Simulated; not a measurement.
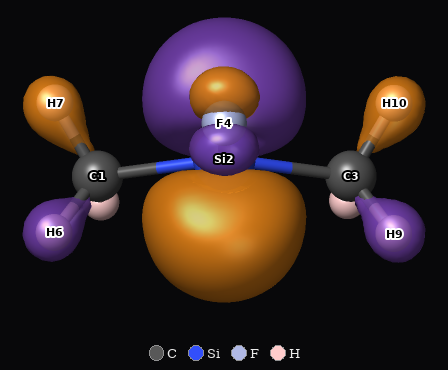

The picture shows: C₂H₆FSi (SMILES C[Si+](C)F) (charge +1). One frontier orbital at ±0.15 Å⁻³ᐟ² (orange and purple are the two phases), seen from one side.

The calculation used RKS PBE0-D4/def2-SVP.

```xyz
10

C    -0.9190    1.2226   -0.7206
Si    0.1992   -0.1353   -0.2882
C     0.1052   -1.9126   -0.6251
F     1.4834    0.3090    0.5259
H    -1.8022    0.8704   -1.2735
H    -1.2365    1.7416    0.2021
H    -0.3701    1.9657   -1.3278
H    -0.7970   -2.1778   -1.1956
H     0.1183   -2.4654    0.3321
H     1.0067   -2.2259   -1.1827
```

Which orbital is it: HOMO or LUMO?

The LUMO, at −7.81 eV. Its weight (Hirshfeld) is mainly on Si2 (about 65 %), F4 (about 10 %), C1 (about 5 %) and C3 (about 5 %).

The PBE0-D4/def2-SVP relaxation behind this (10 atoms in its input) took 25 s (wall time) on one thread of Arm Neoverse V1, with a peak memory of 0.17 GiB. The host was shared, so the time is rough. The program was a development build.
